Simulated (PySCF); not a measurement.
# C$_{6}$H$_{11}$F$_{3}$: what the fields show

```csv
atom,x (Å),y (Å),z (Å)
C,-0.9553,-1.7317,0.3856
C,-0.0222,-0.7505,-0.3226
C,-0.8059,0.4041,-0.9668
C,-1.4897,1.3597,0.0015
F,-0.5801,2.2119,0.5888
C,1.0641,-0.2834,0.6534
C,2.0956,0.6317,0.0135
F,2.5960,0.0881,-1.1285
F,3.1585,0.7876,0.8428
H,-1.7510,-2.0493,-0.2836
H,-1.4047,-1.2825,1.2677
H,-0.4049,-2.6135,0.7032
H,0.4723,-1.2844,-1.1415
H,-0.1403,0.9855,-1.6072
H,-1.5807,-0.0262,-1.6041
H,-1.9986,0.8375,0.8160
H,-2.2035,1.9990,-0.5277
H,0.6304,0.2501,1.4993
H,1.5940,-1.1583,1.0372
H,1.7207,1.6353,-0.2301
```

Geometry: GFN2-xTB.

All numbers below come from PBE0/pcSseg-1, SCF density, gas phase, non-relativistic in PySCF 2.14.0.

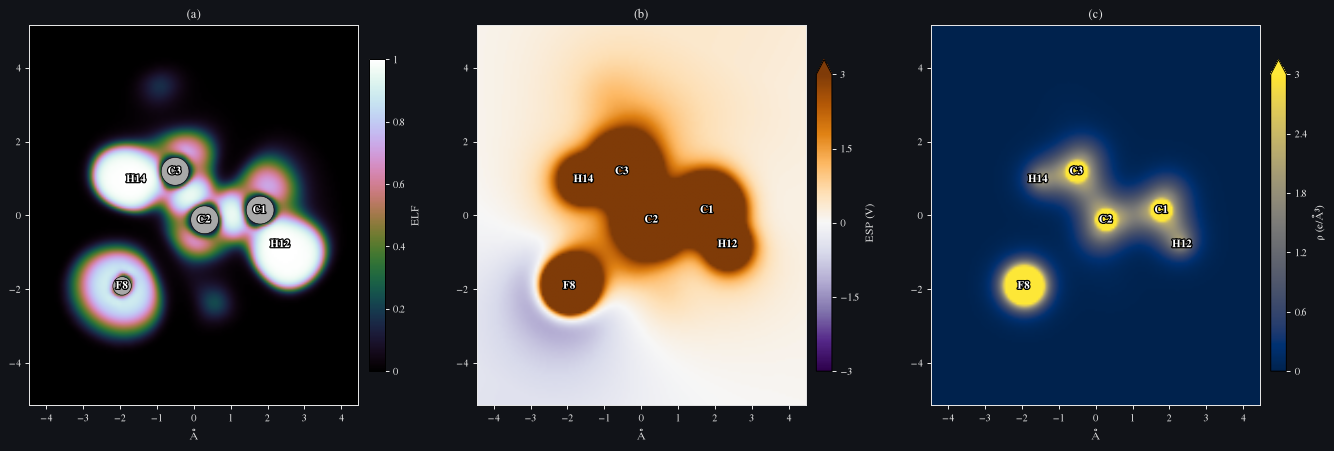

Figure 1. (a) electron localisation function; (b) molecular electrostatic potential; (c) electron density on the plane of atoms C1, C2 and C3. Grey discs cover the atomic cores in the ELF map.

> What do the fields say about this system?

The section cuts through C, F and H sites. C–C (1.53 Å): ρ is about 1.6 e/Å³ halfway; the ELF peaks at about 0.95 between the atoms (a shared electron pair). C–H (1.09 Å): ρ is about 2 e/Å³ halfway; the ELF climbs to about 1 towards the hydrogen, as it does in any bond to H (an ordinary covalent bond to hydrogen). The ELF also peaks beside F8, away from the bonds: lone-pair regions. In this plane, outside the dense part of the molecule, the potential is most negative (−1.2 V) near F8.

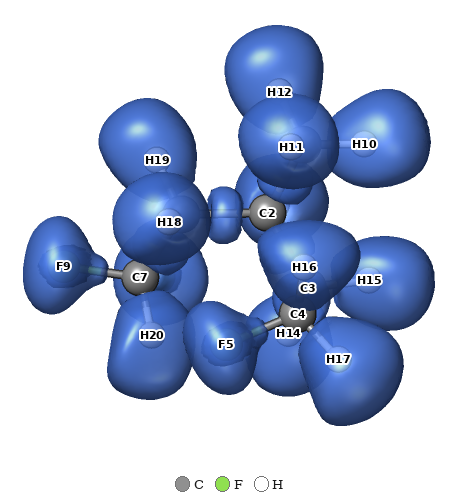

Figure 2. Isosurface of the ELF at 0.75 (blue), seen at a tilt. Only the valence region is drawn (cores and ρ < 0.01 e/Å³ removed).

> Where are the electrons localised?

At this value the surface marks out five regions between bonded C–C atoms (shared pairs), eleven regions around hydrogen nuclei and three regions on F in which the atom's valence shell and bonds are merged. Profiles from the grid: C–F (1.36 Å): the ELF peaks at about 0.85 between the atoms (a shared but strongly polarised pair). C–C (1.52 Å): the ELF peaks at about 0.95 between the atoms, as expected for a shared electron pair.

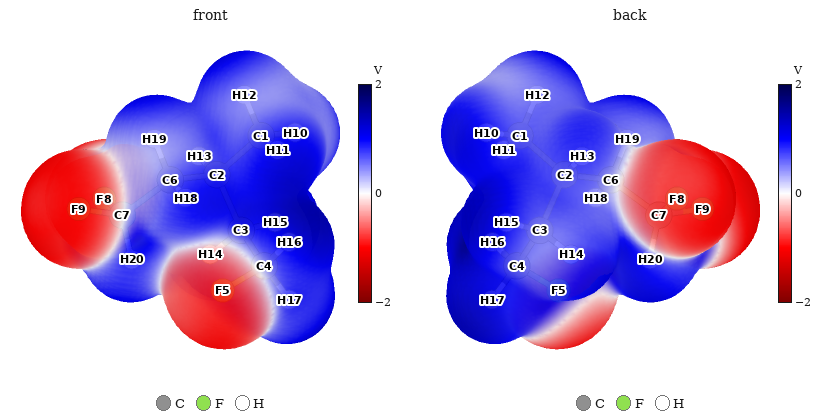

Figure 3. The electrostatic potential painted on the density surface at 0.004 e/bohr³, seen from the front and from behind; red is negative and blue positive.

> Describe the electrostatic potential map.

The most negative region (about −1.2 V) lies over F8 and F9, the most positive (about +1.5 V) over C4.

> What dipole moment does the calculation give?

Its dipole moment is 3.58 D.

The PBE0/pcSseg-1 NMR shielding run behind this (20 atoms in its input) took 80 s (wall time) on one thread of Arm Neoverse N1, with a peak memory of 0.94 GiB. The host was shared with other jobs, which can slow a run.
